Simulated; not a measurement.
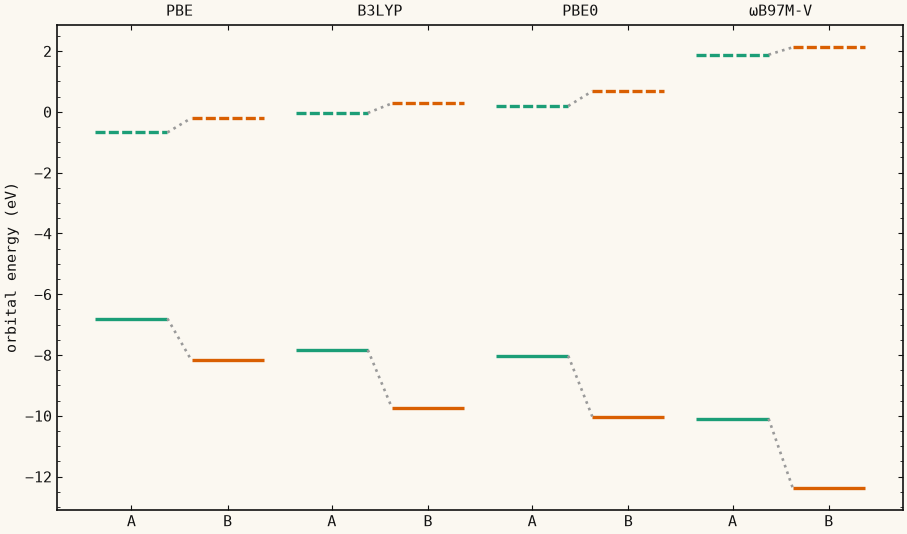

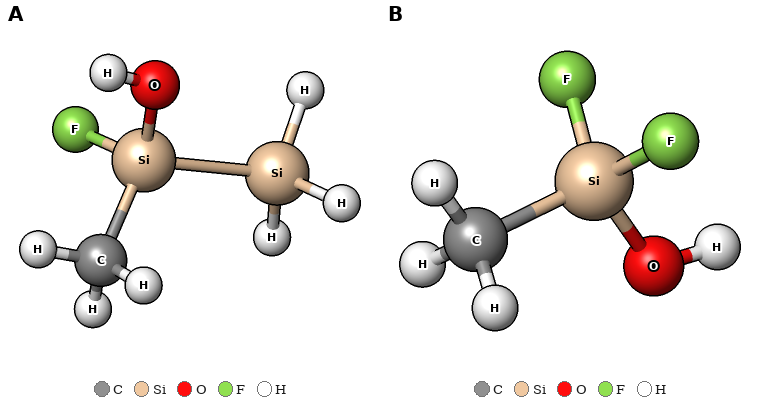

One change: A, CH₇FOSi₂ (SMILES C[Si@](O)(F)[SiH3]), becomes B, CH₄F₂OSi (SMILES C[Si](O)(F)F). SiH₃ on Si is replaced by F. HOMO (solid) and LUMO (dashed) computed in def2-TZVPP at PBE0-D4/def2-TZVP geometries, both minima by their frequencies, gas phase. Empty levels above zero depend strongly on the basis.

> What does the change do to HOMO and LUMO?

PBE: the HOMO falls by 1.38 eV, the LUMO rises by 0.48 eV, and the separation goes from 6.13 to 7.98 eV. B3LYP: the HOMO falls by 1.90 eV, the LUMO rises by 0.31 eV, and the separation goes from 7.80 to 10.01 eV. PBE0: the HOMO falls by 2.00 eV, the LUMO rises by 0.49 eV, and the separation goes from 8.22 to 10.70 eV. ωB97M-V: the HOMO falls by 2.27 eV, the LUMO rises by 0.24 eV, and the separation goes from 11.98 to 14.49 eV.

> Do the functionals agree on the effect?

They agree on the direction for both levels; the HOMO shift lies between −2.27 and −1.38 eV and the LUMO shift between 0.24 and 0.49 eV, while the separations themselves differ by up to 6.5 eV between functionals.
